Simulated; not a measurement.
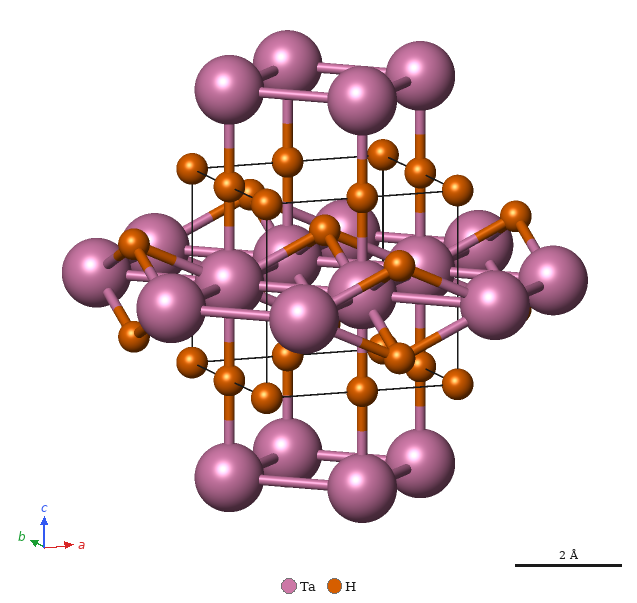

An orthographic ball-and-stick view of the structure, slightly off an axis. The wireframe shows the conventional unit cell. The first bonded neighbours in the surrounding cells are also shown. Cell: a = 3.89 Å, b = 3.89 Å, c = 3.74 Å, α = 90.00°, β = 90.00°, γ = 90.00°.

It derives from a random cell made by a generator, so it need not be a real form of the compound. Earlier steps of the study, as a rule a relaxation of our own, may have changed the cell and positions, so they can lie some per cent off the listed ones. It went into a calculation with the program.

### Caption:

The structure is one of Ta2H5. It takes space group P4/mmm (No. 123) on a primitive tetragonal lattice. Counting shared atoms by their share gives 2 Ta, 5 H, or 7 atoms. Coordination numbers from the bonds drawn: Ta 10 and H 0 to 4 (mean 2.4).

Calculation details: unnamed code, DFT PBE, scalar-relativistic, plane waves, PAW; E_cut = 420 eV, the zone sampled with 10×10×10 points, Gaussian smearing of 0.1 eV, no spin polarisation.

### What is the electronic character?

A metal: bands cross the Fermi level.

### What charge does Bader's analysis assign to each element?

Ta +0.92 e; H -0.47 to -0.12 e.

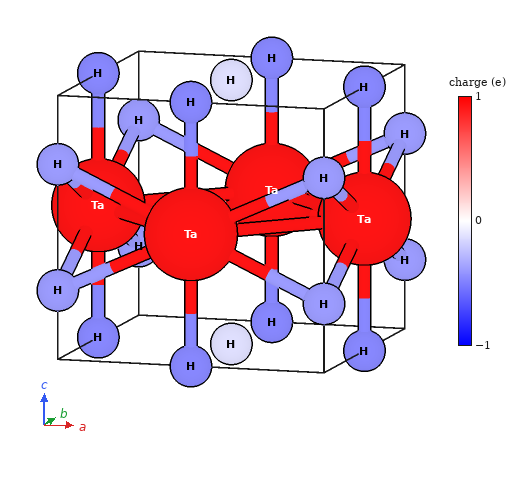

The atoms coloured by those charges. The run's cell of 7 atoms is drawn, so axes and origin can differ from the first picture.

### Is the structure in equilibrium?

Yes. All forces vanish to within 0.01 eV/Å. The pressure is 0.0 GPa, close to zero.

Time and hardware: the PBE single point behind this (7 atoms in its input) needed 3.8 min of wall time on one thread of Intel Xeon at 2.5 GHz (Skylake/Cascade Lake), with a peak memory of 0.51 GiB. The command was `dft run input.yaml --threads 1 --pin off --max-ram 2560MiB --backend cpu --events-out ev --progress --plain --runs-dir out`. The host was shared with other jobs. The program was a development build.
